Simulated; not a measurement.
GeH₂: single-point calculation

System: GeH₂.
Method: B3LYP/def2-TZVP, RKS, dispersion D4.

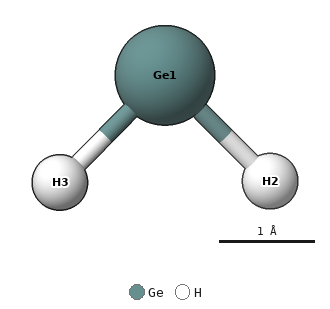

The structure (ball-and-stick view, seen at a tilt; atoms are numbered from 1 in the order of the input). Sticks mark near contacts. Bond lengths as drawn: Ge–H 1.59 Å.

### The input
```yaml
crystal:
  periodic: [false, false, false]
  atoms:
    - symbol: Ge
      position_ang: [-0.570100, 0.405100, -0.263700]
    - symbol: H
      position_ang: [0.783000, 0.743600, 0.509000]
    - symbol: H
      position_ang: [-0.212900, -1.148700, -0.245300]
basis:
  gaussian:
    orbitals: def2-TZVP
total_charge: 0
magnetization:
  spin_polarized: false
  initial_magnetization: 0
hamiltonian:
  xc: {name: B3LYP}
  dispersion: d4
```

Command:
```bash
dft run in.yaml --threads 1 --pin off --max-ram 2610MiB --events-out events.jsonl --progress --plain --runs-dir runs
```

### What the program printed
```
Functional definition: B3LYP
  name "B3LYP"
  parameter a0 = 0.2
  parameter ax = 0.72
  parameter ac = 0.81
  exchange = (1 - a0 - ax)*slater_x + ax*b88_x + a0*exact_x
  correlation = (1 - ac)*vwn_rpa_c + ac*lyp_c
477 factors; their error is unknown
mean field evaluation 1: about -56549.8344 eV, gradient 1.7e1 eV
mean field evaluation 2: about -56550.0721 eV, gradient 1.7e1 eV
mean field evaluation 4: about -56550.3955 eV, gradient 4.3e-1 eV
mean field evaluation 8: about -56550.6139 eV, gradient 3.4e-3 eV
mean field -56550.61394972 eV, -2078.1967312692 hartree, gradient 6.6e-5 eV, S^2 0.000000; 0 other end points of the search recorded, 0 dependent functions left out
reference -56550.61412296 eV, -2078.1967376357 hartree; 17, 17 occupied and 43, 43 virtual orbitals, 477 factors
Total energy: -56550.65209775 eV, -2078.1981331835 hartree
```

### Results in brief

| quantity | value |
| --- | --- |
| outcome | converged |
| total energy | −2078.198133 hartree |
| SCF energy | −2078.196738 hartree |
| dispersion energy | −0.001396 hartree |
| basis functions | 60 |
| SCF solution under orbital rotations | stable |
| hardware | 1 thread of Intel Xeon @ 2.50GHz (Skylake/Cascade Lake), 189 GiB of memory available, shared host |
| wall time | 1.4 s |
| peak memory | 0.1 GiB |
